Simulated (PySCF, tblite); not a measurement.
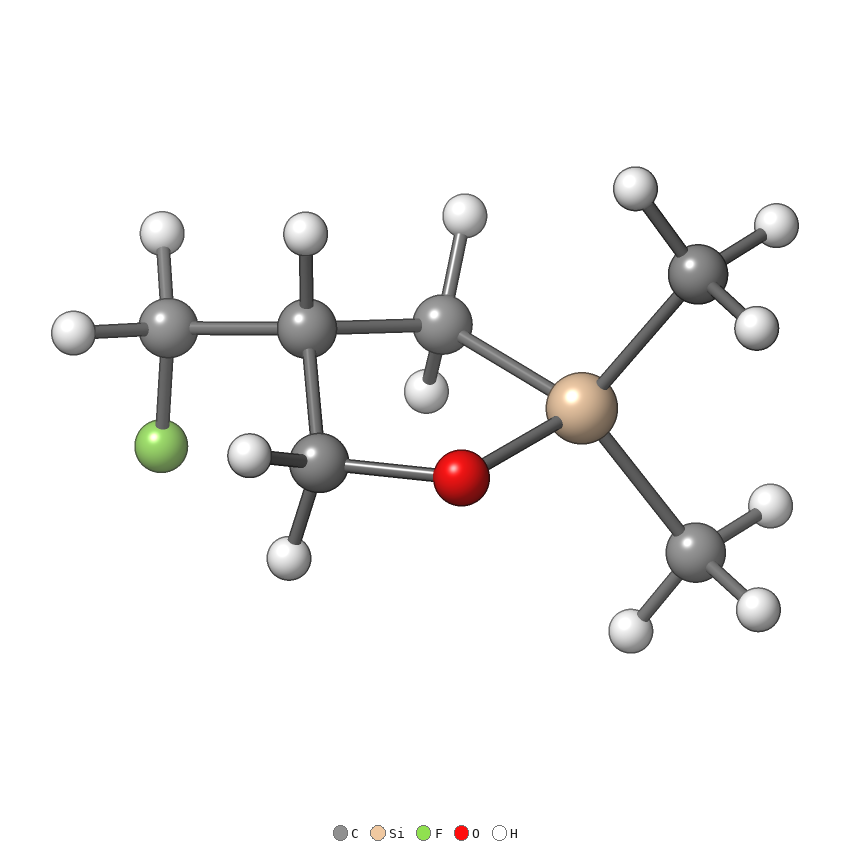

The picture shows a molecular structure as a ball-and-stick model.

The geometry was computed by an optimisation with GFN2-xTB. A GFN2-xTB frequency run at this geometry shows a minimum.

What does the picture show?

The molecule is C6H13FOSi. Its SMILES string is `C[Si]1(C)C[C@@H](CF)CO1`. Independent rings (smallest set): 1 of 5 members. Among its groups: C–F bond, Si–O bond. The point group is C1. Coordination, clear cases only: 6 C tetrahedral; 1 O bent.

More results for the same structure follow; atom numbers are the same in all pictures, views and colours differ.

### Electronic properties

A GFN2-xTB frequency run at this geometry shows a minimum. Method: PBE0/pcSseg-1, gas phase (PySCF 2.14.0).

Computed properties:

- dipole moment: 1.88 D
- HOMO energy (Kohn–Sham orbital): −7.56 eV
- LUMO energy (Kohn–Sham orbital): 1.21 eV
- HOMO–LUMO gap: 8.77 eV

### Charges

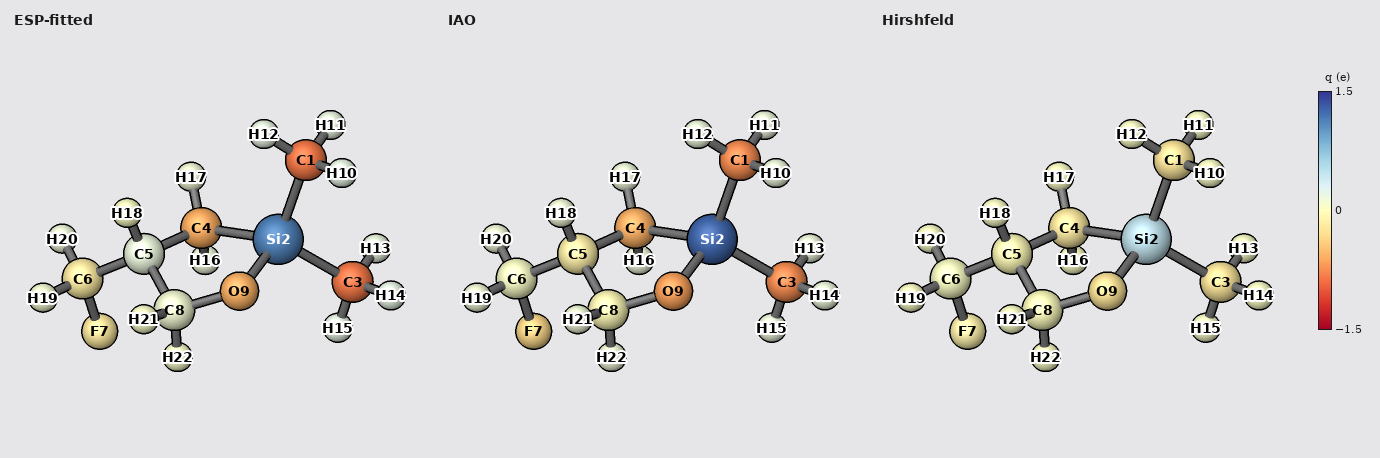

Atomic charges of one calculation by 3 schemes, on one colour scale. A GFN2-xTB frequency run at this geometry shows a minimum. Level of theory: PBE0/pcSseg-1 (PySCF 2.14.0).

On which atom do the schemes disagree most?

On Si2 (from 0.46 to 1.26 e).

List the charges (e), one line for each set of equivalent atoms.

```json
{"atom": "C1", "ESP-fitted": "−0.83", "IAO": "−0.74", "Hirshfeld": "−0.22"}
{"atom": "Si2", "ESP-fitted": "1.11", "IAO": "1.26", "Hirshfeld": "0.46"}
{"atom": "C3", "ESP-fitted": "−0.84", "IAO": "−0.74", "Hirshfeld": "−0.22"}
{"atom": "C4", "ESP-fitted": "−0.59", "IAO": "−0.57", "Hirshfeld": "−0.18"}
{"atom": "C5", "ESP-fitted": "0.17", "IAO": "−0.13", "Hirshfeld": "−0.04"}
{"atom": "C6", "ESP-fitted": "−0.17", "IAO": "0.04", "Hirshfeld": "0.03"}
{"atom": "F7", "ESP-fitted": "−0.19", "IAO": "−0.33", "Hirshfeld": "−0.11"}
{"atom": "C8", "ESP-fitted": "0.11", "IAO": "−0.05", "Hirshfeld": "0.00"}
{"atom": "O9", "ESP-fitted": "−0.57", "IAO": "−0.65", "Hirshfeld": "−0.24"}
{"atom": "H10", "ESP-fitted": "0.20", "IAO": "0.16", "Hirshfeld": "0.04"}
{"atom": "H11", "ESP-fitted": "0.18", "IAO": "0.15", "Hirshfeld": "0.04"}
{"atom": "H12", "ESP-fitted": "0.19", "IAO": "0.16", "Hirshfeld": "0.04"}
{"atom": "H13", "ESP-fitted": "0.18", "IAO": "0.16", "Hirshfeld": "0.04"}
{"atom": "H14", "ESP-fitted": "0.20", "IAO": "0.16", "Hirshfeld": "0.04"}
{"atom": "H15", "ESP-fitted": "0.20", "IAO": "0.16", "Hirshfeld": "0.04"}
{"atom": "H16", "ESP-fitted": "0.15", "IAO": "0.15", "Hirshfeld": "0.03"}
{"atom": "H17", "ESP-fitted": "0.12", "IAO": "0.14", "Hirshfeld": "0.03"}
{"atom": "H18", "ESP-fitted": "0.03", "IAO": "0.14", "Hirshfeld": "0.04"}
{"atom": "H19", "ESP-fitted": "0.10", "IAO": "0.14", "Hirshfeld": "0.04"}
{"atom": "H20", "ESP-fitted": "0.14", "IAO": "0.14", "Hirshfeld": "0.04"}
{"atom": "H21", "ESP-fitted": "0.05", "IAO": "0.14", "Hirshfeld": "0.04"}
{"atom": "H22", "ESP-fitted": "0.06", "IAO": "0.13", "Hirshfeld": "0.03"}
```

### Bond orders

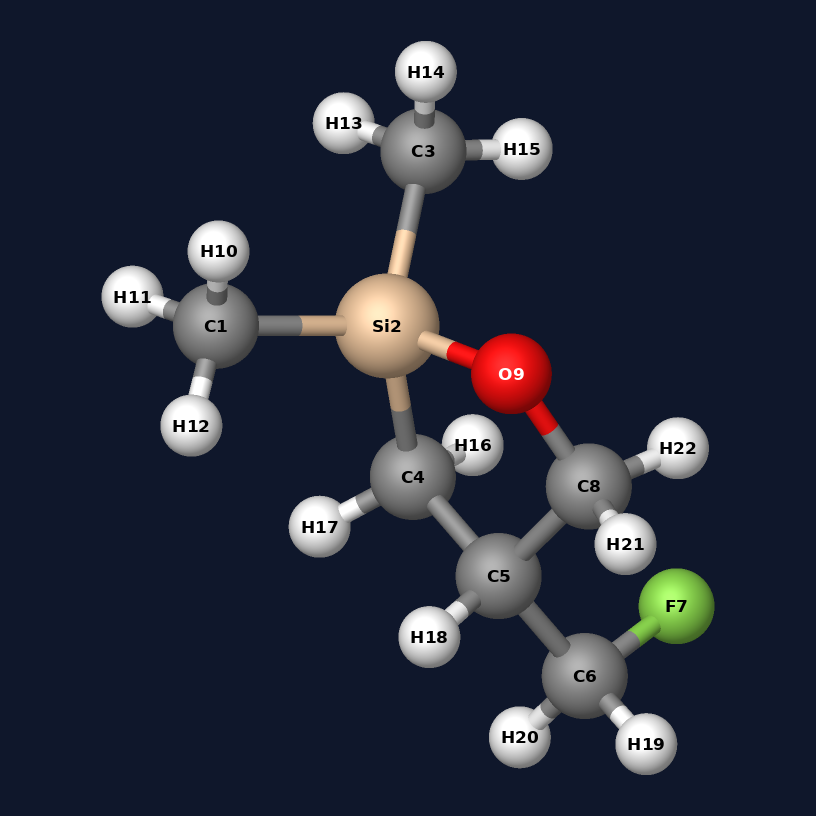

Every bond is drawn as one stick. A GFN2-xTB frequency run at this geometry shows a minimum. Level of theory: PBE0/pcSseg-1 (PySCF 2.14.0).

List the Mayer bond orders of C1–Si2, Si2–C3, Si2–C4, Si2–O9, C4–C5, C5–C6, C5–C8, C6–F7, C8–O9 (bonds between heavy atoms, one of each equivalent set).

```
  bond  Mayer order  length (Å)
C1–Si2         0.96       1.900
Si2–C3         0.96       1.900
Si2–C4         0.87       1.912
Si2–O9         0.97       1.649
 C4–C5         0.99       1.529
 C5–C6         1.03       1.523
 C5–C8         0.99       1.536
 C6–F7         0.88       1.375
 C8–O9         0.91       1.403
```

The geometry is semi-empirical. Around Si such bond lengths and angles can be off by a tenth of an ångström or more and by several degrees, and values that hang on the shape move with them.

Wall time with 22 atoms in the input: PBE0/pcSseg-1 NMR shielding in PySCF, 1.9 min, on one thread of Arm Neoverse N1. Time covers all that its run computed. The hosts were shared with other jobs, which can slow a run.
